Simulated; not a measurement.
# Calculations on CH6SiTe

### Relaxation

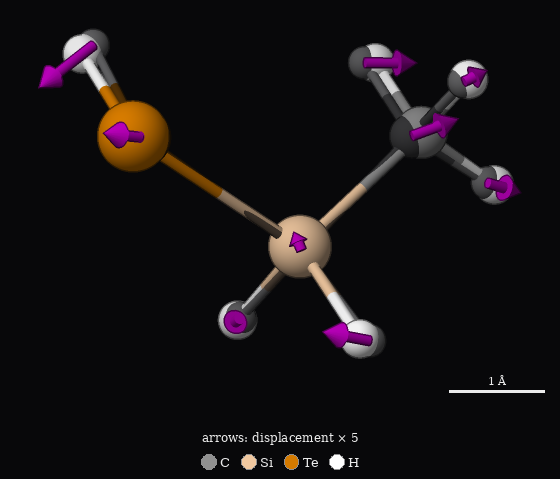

A relaxation of CH6SiTe. The starting structure is drawn faded, the final one solid; purple arrows show the displacements, 5 times their true length. The two geometries are superimposed by the best rigid fit.

The picture is a ball-and-stick view, seen at a tilt.

The run was meant to prepare an end point of a later path (torsion) calculation, from a guessed geometry; whether the relaxed structure still is that end point isn't judged here.

Computed with RKS PBE-D4/def2-SVP. Set-up: no spin polarisation; force threshold 0.015 eV/Å; at most 40 steps.

> Atoms of which element are displaced furthest, and by how much?

Hydrogen: up to 0.18 Å, against 0.12 Å for carbon.

> What happened in the run?

After 6 geometry steps the energy has fallen by 0.257 eV. Largest force component: 2.2 eV/Å at the start, 0.0075 eV/Å at the end. An H atom moves most after the best rigid fit: 0.18 Å. By element the largest moves are H 0.18 Å, C 0.12 Å, Te 0.11 Å, Si 0.05 Å. Some distances before and after: C–Si 1.799 → 1.888 Å, H–Si 1.431 → 1.505 Å, Si–Te 2.459 → 2.530 Å, H–Te 1.745 → 1.683 Å. Among the angles between lasting bonds that change: Te–Si–H 108.8° → 103.5°, H–C–H 103.7° → 108.8°, C–Si–Te 108.6° → 112.6°.

### Relaxation

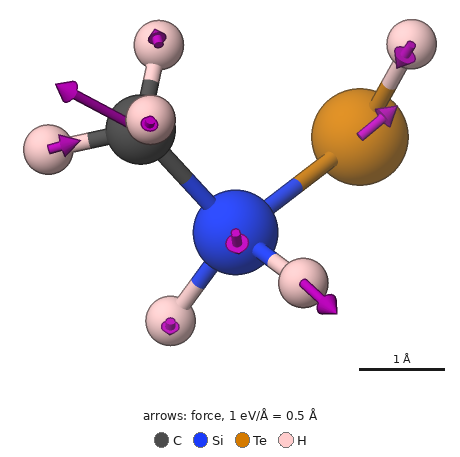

Starting geometry of CH6SiTe with the computed forces as purple arrows. A ball-and-stick model, seen at a tilt.

The run was meant to prepare an end point of a later path (torsion) calculation, from a guessed geometry; whether the relaxed structure still is that end point isn't judged here.

Computed with RKS PBE-D4/def2-SVP. (no spin polarisation; force threshold 0.015 eV/Å; at most 40 steps)

> Is this structure relaxed? If not, where do the atoms go?

It isn't relaxed: the largest force vector, on the C atom, is 2.79 eV/Å. The final displacements have little in common with the starting forces (cosine between the two patterns 0.12). After 11 accepted moves (13 points after the start) the energy has fallen by 8.26 kcal/mol. Largest force component: 2.5 eV/Å at the start, 0.012 eV/Å at the end. The line search rejected the trial steps at points 4, 9 of the run, counted from 0. The largest move after the best rigid fit is that of an H atom, 0.95 Å. Largest moves by element: H 0.95 Å, Te 0.27 Å, C 0.11 Å, Si 0.09 Å. Among the contacts that change: C–Si 1.799 → 1.888 Å, H–Si 1.431 → 1.505 Å, Si–Te 2.459 → 2.530 Å, H–Te 1.745 → 1.683 Å. Bond angles that change, for instance: Te–Si–H 108.8° → 103.5°, H–C–H 103.7° → 108.3°, C–Si–Te 108.6° → 112.5°. Among other motions, groups turn about C–Si by about 60°.

### Path

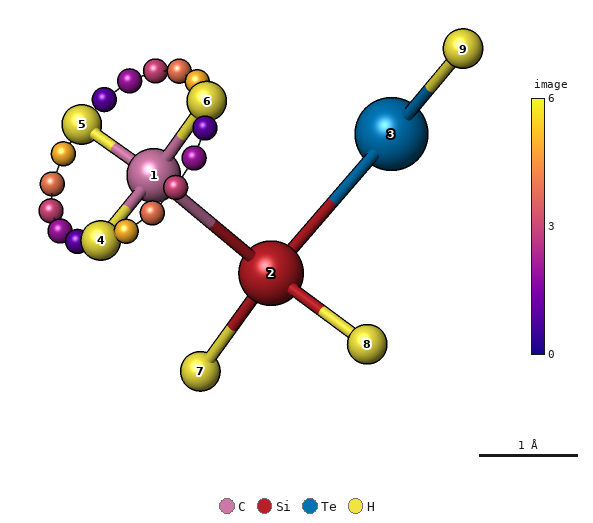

NEB run on CH6SiTe. Images are numbered from 0 (start) to 6 (end). The start is drawn whole; smaller spheres mark the moving atoms (H) in the later images, joined by lines and coloured by the number of the image. The picture is a ball-and-stick view, seen from a free direction.

Computed with RKS PBE-D4/def2-SVP.

The input:
```yaml
crystal:
  periodic: [false, false, false]
  atoms:
    - { symbol: C, position_ang: [-0.800616, 0.733039, -0.610841] }
    - { symbol: Si, position_ang: [0.382879, -0.697021, -0.268258] }
    - { symbol: Te, position_ang: [2.008643, -0.184491, 1.600882] }
    - { symbol: H, position_ang: [-1.472285, 0.480709, -1.457831] }
    - { symbol: H, position_ang: [-0.237337, 1.652764, -0.863716] }
    - { symbol: H, position_ang: [-1.427624, 0.943111, 0.278698] }
    - { symbol: H, position_ang: [1.277226, -0.964092, -1.449278] }
    - { symbol: H, position_ang: [-0.386604, -1.95137, 0.049471] }
    - { symbol: H, position_ang: [0.744119, -0.058948, 2.703873] }
basis:
  gaussian: { orbitals: def2-SVP }
hamiltonian:
  xc: pbe
  dispersion: d4
neb:
  order_check: false
  images: 5
  f_tol: 0.05
  max_iterations: 60
  initial_path: idpp
  final_atoms:
    - { symbol: C, position_ang: [-0.81820767, 0.7179551, -0.6014774] }
    - { symbol: Si, position_ang: [0.29354711, -0.7580298, -0.21475912] }
    - { symbol: Te, position_ang: [2.18490165, -0.15950698, 1.35560063] }
    - { symbol: H, position_ang: [-0.22611555, 1.5470987, -1.03729795] }
    - { symbol: H, position_ang: [-1.30866007, 1.08892127, 0.32123101] }
    - { symbol: H, position_ang: [-1.60980914, 0.42477132, -1.32295343] }
    - { symbol: H, position_ang: [1.00324852, -1.25110369, -1.44717372] }
    - { symbol: H, position_ang: [-0.51551122, -1.88907502, 0.36198621] }
    - { symbol: H, position_ang: [1.08500739, 0.2326701, 2.56784377] }
```

Command:
```bash
dft run input.yaml --threads 1 --pin off --max-ram 2048MiB --backend cpu --events-out ev --progress --plain --runs-dir out
```

### What moves, how far, and at what cost in energy?

The motion is a rotation about the C1–Si2 bond by about 120°. No bond forms or breaks between the ends. The two ends have the same energy, and the highest point, image 3, lies 6.8 kJ/mol above the start. The band converged in 4 iterations, with a climbing image at the top. At the top, the vibrational analysis gives one imaginary mode (167i cm⁻¹), as a transition state must have.

Wall time of the runs: PBE-D4/def2-SVP relaxation (2 runs, 9 atoms), 12 to 27 s each; PBE-D4/def2-SVP path search (9 atoms), 36 s; PBE-D4/def2-SVP vibrational analysis, 50 s. They ran on one thread of Intel Xeon Platinum 8559C (Emerald Rapids). Each time covers all that its run computed. The hosts were shared, so the times are rough. The program was a development build.
